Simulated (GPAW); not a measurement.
## The basis that the transmission of a Rh chain with one B atom in line needs

How well does a Rh chain with one B atom in line conduct at low bias, and how far do basis and functional move the answer?

Calculated with GPAW 26.7.0; GPAW LCAO, PAW setups; Landauer transmission from Green's functions with principal layers (ASE), zero bias.

### Step 1. The structure

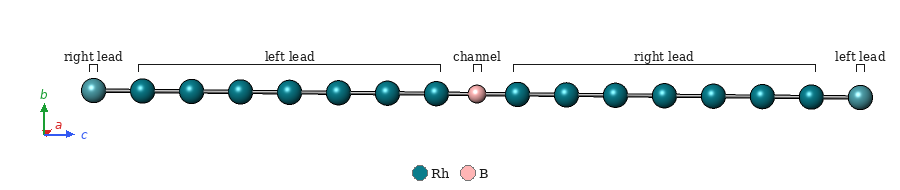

Start, viewed from the side, with the c axis across the page; rhodium blue, boron pink. Some periodic images of atoms are drawn too.

The cell holds 15 atoms: 14 Rh and 1 B. Its edges and angles: a = 9.000 Å, b = 9.000 Å, c = 33.707 Å, α = 90.0°, β = 90.0°, γ = 90.0°. Regions: left lead, 7 atoms (7 Rh); channel, 1 atom (1 B); right lead, 7 atoms (7 Rh). Vacuum lies along a and b. The structure is stacked along c, and the current runs across the ab planes.

Coordinates:

```cif
data_structure
_symmetry_space_group_name_H-M 'P 1'
_symmetry_Int_Tables_number 1
_cell_length_a 9.0000
_cell_length_b 9.0000
_cell_length_c 33.7068
_cell_angle_alpha 90.000
_cell_angle_beta 90.000
_cell_angle_gamma 90.000
_cell_volume 2730.25
loop_
_atom_site_label
_atom_site_type_symbol
_atom_site_fract_x
_atom_site_fract_y
_atom_site_fract_z
_atom_site_occupancy
Rh1 Rh 0.50000 0.50000 0.03412 1
Rh2 Rh 0.50000 0.50000 0.10235 1
Rh3 Rh 0.50000 0.50000 0.17059 1
Rh4 Rh 0.50000 0.50000 0.23882 1
Rh5 Rh 0.50000 0.50000 0.30706 1
Rh6 Rh 0.50000 0.50000 0.37530 1
Rh7 Rh 0.50000 0.50000 0.44353 1
B8 B 0.50000 0.50000 0.50000 1
Rh9 Rh 0.50000 0.50000 0.55647 1
Rh10 Rh 0.50000 0.50000 0.62470 1
Rh11 Rh 0.50000 0.50000 0.69294 1
Rh12 Rh 0.50000 0.50000 0.76118 1
Rh13 Rh 0.50000 0.50000 0.82941 1
Rh14 Rh 0.50000 0.50000 0.89765 1
Rh15 Rh 0.50000 0.50000 0.96588 1
```

### Step 2. GPAW, dzp

Localised orbitals split the wire into layers that couple to their neighbours alone, which is what the Green's function method needs; double zeta with polarisation is the usual level for numbers.

File run.py:

```python
import json
import numpy as np
from ase import Atoms
from ase.transport.calculators import TransportCalculator
from gpaw import GPAW, FermiDirac
from gpaw.lcao.tools import get_lcao_hamiltonian
from scipy.linalg import eigh

# The junction with lead layers at both ends, along the third cell vector
device = Atoms(
    ['Rh', 'Rh', 'Rh', 'Rh', 'Rh', 'Rh', 'Rh', 'B', 'Rh', 'Rh', 'Rh', 'Rh', 'Rh', 'Rh', 'Rh'],
    positions=[
        [4.50000, 4.50000, 1.15000],
        [4.50000, 4.50000, 3.45000],
        [4.50000, 4.50000, 5.75000],
        [4.50000, 4.50000, 8.05000],
        [4.50000, 4.50000, 10.35000],
        [4.50000, 4.50000, 12.65000],
        [4.50000, 4.50000, 14.95000],
        [4.50000, 4.50000, 16.85340],
        [4.50000, 4.50000, 18.75680],
        [4.50000, 4.50000, 21.05680],
        [4.50000, 4.50000, 23.35680],
        [4.50000, 4.50000, 25.65680],
        [4.50000, 4.50000, 27.95680],
        [4.50000, 4.50000, 30.25680],
        [4.50000, 4.50000, 32.55680]],
    cell=[[9.0, 0.0, 0.0], [0.0, 9.0, 0.0], [0.0, 0.0, 33.7068]],
    pbc=True)

# One principal layer of the lead: the first 5 atoms of the device
lead = Atoms(
    ['Rh', 'Rh', 'Rh', 'Rh', 'Rh'],
    positions=[
        [4.50000, 4.50000, 1.15000],
        [4.50000, 4.50000, 3.45000],
        [4.50000, 4.50000, 5.75000],
        [4.50000, 4.50000, 8.05000],
        [4.50000, 4.50000, 10.35000]],
    cell=[[9.0, 0.0, 0.0], [0.0, 9.0, 0.0], [0.0, 0.0, 11.5]],
    pbc=True)

settings = dict(mode='lcao', basis='dzp', xc='PBE', h=0.2,
                occupations=FermiDirac(0.1), maxiter=250,
                mixer=dict(beta=0.1, nmaxold=8, weight=100.0),
                convergence=dict(density=0.0001))
energies = np.arange(-3, 3 + 1e-9, 0.075)
eta = 0.0001
n1, n2 = 1, 1
# k and -k transmit alike, so half of the mesh across the current serves
mesh = [(i, j) for i in range(n1) for j in range(n2) if (i, j) <= (-i % n1, -j % n2)]
weights = np.array([1 if (i, j) == (-i % n1, -j % n2) else 2 for i, j in mesh]) / (n1 * n2)


def ground_state(atoms, size, txt):
    atoms.calc = GPAW(kpts={'size': size, 'gamma': True}, symmetry={'tolerance': 1e-3}, txt=txt, **settings)
    atoms.get_potential_energy()
    return atoms.calc.get_fermi_level()


def blocks(atoms, fermi, points, nz, cells):
    """H - E_F S and S between cell 0 and the cells above it, at each point across the current."""
    kz = np.arange(nz) / nz
    calc = atoms.calc.fixed_density(kpts=[(*k, z) for k in points for z in kz], symmetry='off', txt=None)
    H, S = get_lcao_hamiltonian(calc)
    H = (H - fermi * S).reshape(len(H), len(points), nz, *S.shape[1:])
    S = S.reshape(H.shape[1:])
    phases = [np.exp(-2j * np.pi * kz * R) / nz for R in cells]
    return [(np.einsum('skzij,z->ksij', H, p), np.einsum('kzij,z->kij', S, p)) for p in phases]


def pair(a, b):
    return np.block([[a, b], [b.T.conj(), a]])


def count_channels(h, s, cells, nk=240):
    """Half the number of times that the lead's bands cross each energy, unfolded to its shortest repeat."""
    b = len(h) // cells
    bands = []
    for k in (np.arange(nk + 1) + 0.5) / nk:
        hk, sk = h[:b, :b].copy(), s[:b, :b].copy()
        for R in range(1, cells):
            phase, block = np.exp(2j * np.pi * k * R), slice(R * b, (R + 1) * b)
            hk += h[:b, block] * phase + (h[:b, block] * phase).T.conj()
            sk += s[:b, block] * phase + (s[:b, block] * phase).T.conj()
        bands.append(eigh(hk, sk, eigvals_only=True))
    below = np.array(bands)[:, :, None] < energies
    return (below[1:] != below[:-1]).sum((0, 1)) / 2


fermi_lead = ground_state(lead, (1, 1, 10), 'lead.txt')
fermi_device = ground_state(device, (1, 1, 3), 'device.txt')
T, channels, eigen, tail, misfit, shifts = [], [], [], 0.0, 0.0, []
for first in range(0, len(mesh), 493):
    points = [(i / n1, j / n2) for i, j in mesh[first:first + 493]]
    (H0k, S0k), (H1k, S1k), (H2k, _) = blocks(lead, fermi_lead, points, 5, range(3))
    [(Hk, Sk)] = blocks(device, fermi_device, points, 2, [0])
    tail = max(tail, abs(H2k).max())
    for H0, S0, H1, S1, H, S in zip(H0k, S0k, H1k, S1k, Hk, Sk):
        n = len(S0)
        # Shift the lead onto the potential of the device's first layer
        shift = ((H[:, 0, 0] - H0[:, 0, 0]) / S0[0, 0]).real.mean()
        shifts.append(shift)
        misfit = max(misfit, abs(H[:, :n, :n] - H0 - shift * S0).max())
        Tk, Ck, Ek = [], [], []
        for s in range(len(H)):
            t = s % len(H0)  # a lead without moments serves both spins
            h1, s1 = pair(H0[t] + shift * S0, H1[t] + shift * S1), pair(S0, S1)
            leads = dict(h1=h1, s1=s1, energies=energies, eta=eta, eta1=eta, eta2=eta)
            calc = TransportCalculator(h=H[s], s=S, eigenchannels=3, **leads)
            Tk.append(calc.get_transmission())
            Ek.append(np.sort(calc.eigenchannels_ne, axis=0)[::-1])
            Ck.append(count_channels(h1, s1, 10))
        T.append(Tk)
        channels.append(Ck)
        eigen.append(Ek)
T, channels = np.array(T), np.array(channels)
mean, open_channels = np.einsum('kse,k->se', T, weights), np.einsum('kse,k->se', channels, weights)

print(f'basis functions: device {len(S)}, principal layer {n}')
print(f'Fermi level: lead {fermi_lead:.4f} eV, device {fermi_device:.4f} eV; lead shifted by {np.mean(shifts):.4f} eV')
print(f'largest coupling past the next layer {tail:.2e} eV, largest misfit of the first layer {misfit:.3f} eV')
print('  E-E_F (eV)   ' + 'T (one spin)  channels')
for e, t, c in zip(energies, mean.T, open_channels.T):
    print(f'{e:10.3f}  ', *[f'{x:11.4e}' for x in t], *[f'{x:9.4f}' for x in c])

kT = 8.617333e-5 * 200
fine = np.linspace(energies[0], energies[-1], 4001)
both = np.exp(np.interp(fine, energies, np.log(np.maximum(mean.sum(0) * 2 / len(mean), 1e-30))))
fermi = lambda mu: 1 / (1 + np.exp(np.clip((fine - mu) / kT, -200, 200)))
slope = fermi(0) * (1 - fermi(0)) / kT
G = np.trapezoid(both * slope, fine) / 2
seebeck = -np.trapezoid(both * slope * fine, fine) / (2 * G * 200) * 1e6
print(f'conductance at 200 K: {G:.5g} G0 a cell; thermopower {seebeck:.4g} uV/K')
bias = [0.1, 0.2, 0.5, 1.0, 1.5, 2.0]
current = [38.74 * np.trapezoid(both * (fermi(V / 2) - fermi(-V / 2)), fine) for V in bias]
for V, I in zip(bias, current):
    print(f'current from the zero-bias T(E) at {V} V: {I:.5g} uA')
zero = abs(energies).argmin()
json.dump(dict(energies=energies.tolist(), T=mean.tolist(), channels=open_channels.tolist(), G=G, seebeck=seebeck,
               bias=bias, current=current, tail=tail, misfit=misfit, shift=np.mean(shifts), n_device=len(S), n_lead=n,
               fermi=[fermi_lead, fermi_device], energy=device.get_potential_energy(),
               moments=device.get_magnetic_moments().tolist(), mesh=mesh, weights=weights.tolist(),
               T_k=T[:, :, zero].tolist(), eigen=np.array(eigen[0]).tolist()), open('result.json', 'w'))
```

Command:

```console
> OMP_NUM_THREADS=1 OPENBLAS_NUM_THREADS=1 python run.py
```

Log:

```text
basis functions: device 391, principal layer 135
Fermi level: lead -3.7264 eV, device -3.7449 eV; lead shifted by 0.0005 eV
largest coupling past the next layer 2.07e-04 eV, largest misfit of the first layer 0.134 eV
  E-E_F (eV)   T (one spin)  [channel counts left out]
    -3.000    1.6082e+00
    -2.925    1.7416e+00
    -2.850    1.8283e+00
    -2.775    1.8675e+00
    -2.700    1.8735e+00
    -2.625    1.8635e+00
    -2.550    1.8509e+00
    -2.475    1.8457e+00
    -2.400    1.8478e+00
    -2.325    1.8598e+00
    -2.250    1.8800e+00
    -2.175    1.9067e+00
    -2.100    1.9377e+00
    -2.025    1.9713e+00
    -1.950    2.0062e+00
    -1.875    2.0411e+00
[...]
2.475    8.0414e-01
     2.550    7.8906e-01
     2.625    7.7497e-01
     2.700    7.6180e-01
     2.775    7.4945e-01
     2.850    7.3782e-01
     2.925    7.2679e-01
     3.000    1.1508e+00
conductance at 200 K: 2.4177 G0 a cell; thermopower 1.633 uV/K
current from the zero-bias T(E) at 0.1 V: 18.751 uA
current from the zero-bias T(E) at 0.2 V: 37.536 uA
current from the zero-bias T(E) at 0.5 V: 92.951 uA
current from the zero-bias T(E) at 1.0 V: 179.42 uA
current from the zero-bias T(E) at 1.5 V: 256.82 uA
current from the zero-bias T(E) at 2.0 V: 322.66 uA
```

It took 1.9 min on 1 thread of AMD EPYC 9R45, shared host; peak memory 1.4 GiB.

This step gave:

| Quantity | Value |
| --- | --- |
| conductance | 2.418 G₀ |
| largest coupling past the next principal layer | 2.07e-4 eV |
| largest misfit of the first principal layer | 0.1335 eV |
| shift that aligns the lead | 5.09e-4 eV |
| basis functions of the junction | 391 |
| basis functions of a principal layer | 135 |
| transmission at the Fermi level (one spin) | 2.411 |

One spin. The transmission, zone mean by energy, zero at the Fermi level:

| energy (eV) | transmission, zone mean |
| --- | --- |
| -3.0000 | 1.61 |
| -2.7750 | 1.87 |
| -2.4750 | 1.85 |
| -2.2500 | 1.88 |
| -2.0250 | 1.97 |
| -1.7250 | 2.11 |
| -1.5000 | 2.19 |
| -1.2750 | 2.24 |
| -0.9750 | 2.26 |
| -0.7500 | 2.27 |
| -0.5250 | 2.34 |
| -0.2250 | 2.45 |
| -0.1500 | 2.50 |
| 0.0000 | 2.41 |
| 0.2250 | 2.25 |
| 0.5250 | 1.86 |
| 0.7500 | 1.47 |
| 0.9750 | 0.935 |
| 1.2750 | 0.933 |
| 1.5000 | 0.996 |
| 1.5750 | 0.999 |
| 1.7250 | 0.985 |
| 2.0250 | 0.915 |
| 2.2500 | 0.856 |
| 2.4750 | 0.804 |
| 2.7750 | 0.749 |
| 3.0000 | 1.15 |

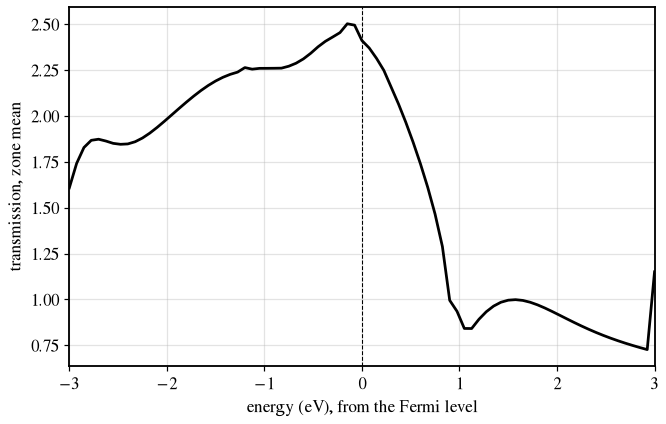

Transmission, zone mean against energy.

Not self-consistent under bias; the bias window is split evenly. The current through one cell, from the zero-bias transmission by bias:

| bias (V) | current through one cell, from the zero-bias transmission (μA) |
| --- | --- |
| 0.100 | 18.8 |
| 0.200 | 37.5 |
| 0.500 | 93.0 |
| 1.000 | 179 |
| 1.500 | 257 |
| 2.000 | 323 |

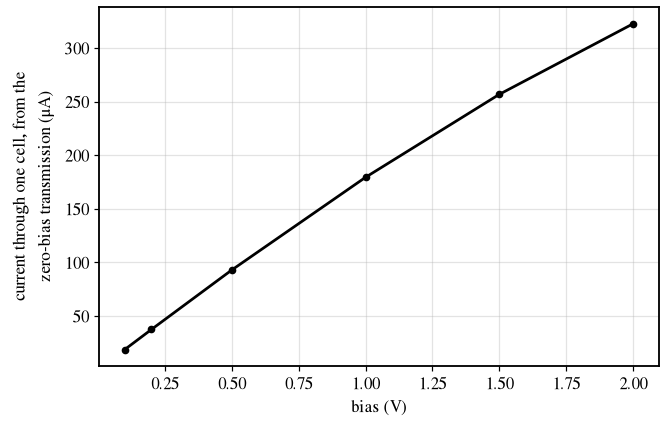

Current through one cell, from the zero-bias transmission against bias.

The transmission of the three most open eigenchannels by energy, zero at the Fermi level:

| energy (eV) | channel 1 | channel 2 | channel 3 |
| --- | --- | --- | --- |
| -3.0000 | 0.840 | 0.384 | 0.384 |
| -2.7750 | 0.851 | 0.508 | 0.508 |
| -2.4750 | 0.862 | 0.492 | 0.492 |
| -2.2500 | 0.869 | 0.506 | 0.506 |
| -2.0250 | 0.878 | 0.547 | 0.547 |
| -1.7250 | 0.896 | 0.606 | 0.606 |
| -1.5000 | 0.920 | 0.636 | 0.636 |
| -1.2750 | 0.954 | 0.642 | 0.642 |
| -0.9750 | 0.999 | 0.630 | 0.630 |
| -0.7500 | 0.996 | 0.635 | 0.635 |
| -0.5250 | 0.996 | 0.669 | 0.669 |
| -0.2250 | 0.995 | 0.720 | 0.720 |
| 0.0000 | 0.996 | 0.707 | 0.707 |
| 0.2250 | 0.996 | 0.625 | 0.625 |
| 0.5250 | 0.962 | 0.447 | 0.447 |
| 0.7500 | 0.860 | 0.302 | 0.302 |
| 0.9750 | 0.715 | 0.110 | 0.110 |
| 1.2750 | 0.933 | 2.0e-6 | 3.4e-11 |
| 1.5000 | 0.996 | 2.0e-6 | 3.4e-11 |
| 1.7250 | 0.985 | 2.1e-6 | 3.4e-11 |
| 2.0250 | 0.915 | 2.1e-6 | 3.3e-11 |
| 2.2500 | 0.856 | 2.1e-6 | 3.3e-11 |
| 2.4750 | 0.804 | 2.1e-6 | 9.5e-11 |
| 2.7750 | 0.749 | 2.2e-6 | 1.7e-10 |
| 3.0000 | 0.716 | 0.217 | 0.217 |

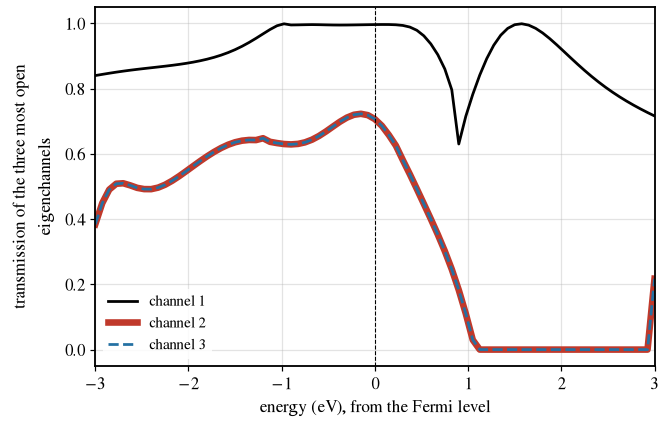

Transmission of the three most open eigenchannels against energy.

Couplings past the next layer reach 2.1e-4 eV, small enough to drop; the matrix elements of the cell's first layer differ from the bulk lead's by up to 0.13 eV. That layer keeps its own values in the calculation, and only beyond it is the lead taken as perfect. The Fermi levels of lead and junction count from different zeros of potential, one for each periodic cell; with both set to zero, the small remaining shift is what aligns them. By hand: G = 2.418 × 77.48 μS = 187 μS, a resistance of 5.34 kΩ; at 0.1 V a linear junction would pass 18.7 μA, and the integral over the bias window gives 18.8 μA.

### Step 3. GPAW, szp: basis = "szp(dzp)"

The second zeta is dropped, the polarisation orbitals stay.

Edit run.py of step 2 so:

```diff
@@ -42,3 +42,3 @@
 
-settings = dict(mode='lcao', basis='dzp', xc='PBE', h=0.2,
+settings = dict(mode='lcao', basis='szp(dzp)', xc='PBE', h=0.2,
                 occupations=FermiDirac(0.1), maxiter=250,
```

Log:

```text
basis functions: device 219, principal layer 75
Fermi level: lead -3.6290 eV, device -3.6584 eV; lead shifted by 0.0021 eV
largest coupling past the next layer 2.08e-04 eV, largest misfit of the first layer 0.151 eV
  E-E_F (eV)   T (one spin)  [channel counts left out]
    -3.000    1.6420e+00
    -2.925    1.7752e+00
    -2.850    1.8557e+00
    -2.775    1.8879e+00
    -2.700    1.8891e+00
    -2.625    1.8770e+00
    -2.550    1.8647e+00
    -2.475    1.8578e+00
    -2.400    1.8608e+00
    -2.325    1.8724e+00
    -2.250    1.8910e+00
    -2.175    1.9148e+00
    -2.100    1.9418e+00
    -2.025    1.9705e+00
    -1.950    2.0002e+00
    -1.875    2.0300e+00
[...]
2.475    7.8058e-01
     2.550    7.6534e-01
     2.625    7.5114e-01
     2.700    7.3789e-01
     2.775    7.2548e-01
     2.850    7.1378e-01
     2.925    7.0268e-01
     3.000    1.1441e+00
conductance at 200 K: 2.4074 G0 a cell; thermopower 1.617 uV/K
current from the zero-bias T(E) at 0.1 V: 18.67 uA
current from the zero-bias T(E) at 0.2 V: 37.368 uA
current from the zero-bias T(E) at 0.5 V: 92.425 uA
current from the zero-bias T(E) at 1.0 V: 178.12 uA
current from the zero-bias T(E) at 1.5 V: 254.15 uA
current from the zero-bias T(E) at 2.0 V: 318.36 uA
```

Elapsed: 76 s, on 1 thread; peak memory 1.3 GiB.

This step gave:

```yaml
conductance: 2.407 G₀
largest_coupling_past_the_next_principal_layer: 2.08e-4 eV
largest_misfit_of_the_first_principal_layer: 0.1508 eV
shift_that_aligns_the_lead: 0.002092 eV
basis_functions_of_the_junction: 219
basis_functions_of_a_principal_layer: 75
transmission_at_the_fermi_level_one_spin: 2.401
```

One spin. Table of transmission, zone mean by energy, zero at the Fermi level:

| energy (eV) | transmission, zone mean |
| --- | --- |
| -3.0000 | 1.64 |
| -2.7750 | 1.89 |
| -2.4750 | 1.86 |
| -2.2500 | 1.89 |
| -2.0250 | 1.97 |
| -1.7250 | 2.09 |
| -1.5000 | 2.16 |
| -1.2750 | 2.21 |
| -0.9750 | 2.23 |
| -0.7500 | 2.24 |
| -0.5250 | 2.31 |
| -0.2250 | 2.44 |
| -0.0750 | 2.48 |
| 0.0000 | 2.40 |
| 0.2250 | 2.23 |
| 0.5250 | 1.83 |
| 0.7500 | 1.40 |
| 0.9750 | 0.904 |
| 1.2750 | 0.941 |
| 1.5000 | 0.998 |
| 1.7250 | 0.976 |
| 2.0250 | 0.896 |
| 2.2500 | 0.833 |
| 2.4750 | 0.781 |
| 2.7750 | 0.725 |
| 3.0000 | 1.14 |

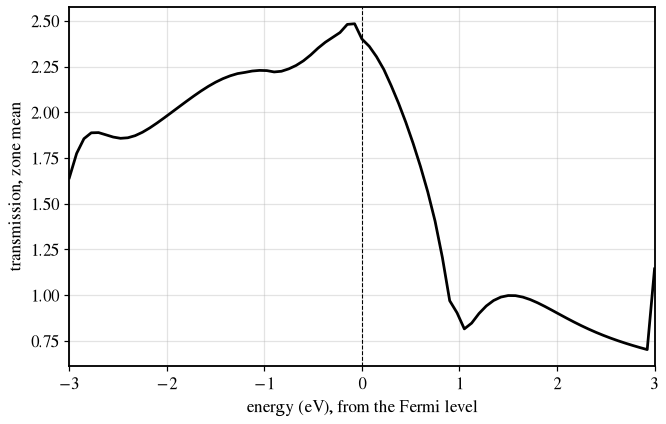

Transmission, zone mean, plotted against energy.

Not self-consistent under bias; the bias window is split evenly. Table of current through one cell, from the zero-bias transmission by bias:

| bias (V) | current through one cell, from the zero-bias transmission (μA) |
| --- | --- |
| 0.100 | 18.7 |
| 0.200 | 37.4 |
| 0.500 | 92.4 |
| 1.000 | 178 |
| 1.500 | 254 |
| 2.000 | 318 |

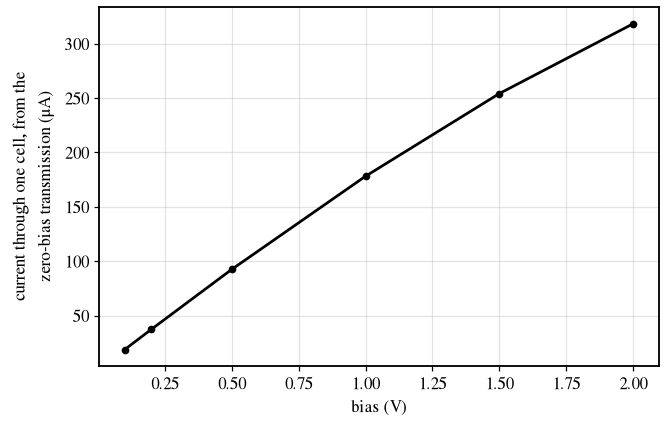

Current through one cell, from the zero-bias transmission, plotted against bias.

Transmission of the three most open eigenchannels against energy, zero at the Fermi level:

| energy (eV) | channel 1 | channel 2 | channel 3 |
| --- | --- | --- | --- |
| -3.000 | 0.820 | 0.411 | 0.411 |
| -2.475 | 0.844 | 0.507 | 0.507 |
| -2.025 | 0.867 | 0.552 | 0.552 |
| -1.500 | 0.919 | 0.623 | 0.623 |
| -0.975 | 0.999 | 0.614 | 0.614 |
| -0.525 | 0.990 | 0.657 | 0.657 |
| 0.000 | 0.993 | 0.704 | 0.704 |
| 0.525 | 0.945 | 0.443 | 0.443 |
| 0.975 | 0.715 | 0.0946 | 0.0946 |
| 1.500 | 0.998 | 1.2e-7 | 0 |
| 2.025 | 0.896 | 1.2e-7 | 0 |
| 2.475 | 0.781 | 1.3e-7 | 4.1e-11 |
| 3.000 | 0.692 | 0.226 | 0.226 |

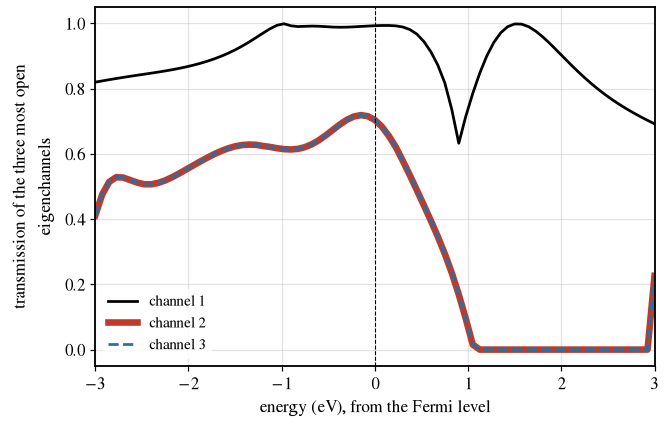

Transmission of the three most open eigenchannels, plotted against energy.

The conductance, 2.41 G₀, lies 0.4 % below that of the dzp run.

(Part 1 of 3 ends here.)

[Logs are printed without paths, hosts, clocks, repeated set-up lines and the standing remarks that a program may print on its own settings, such as how far it seeks lower states.]

[Hosts, paths, dates, database ids (printed as entryN), source tags and the programs' standing remarks are cut or masked in the printed files.]
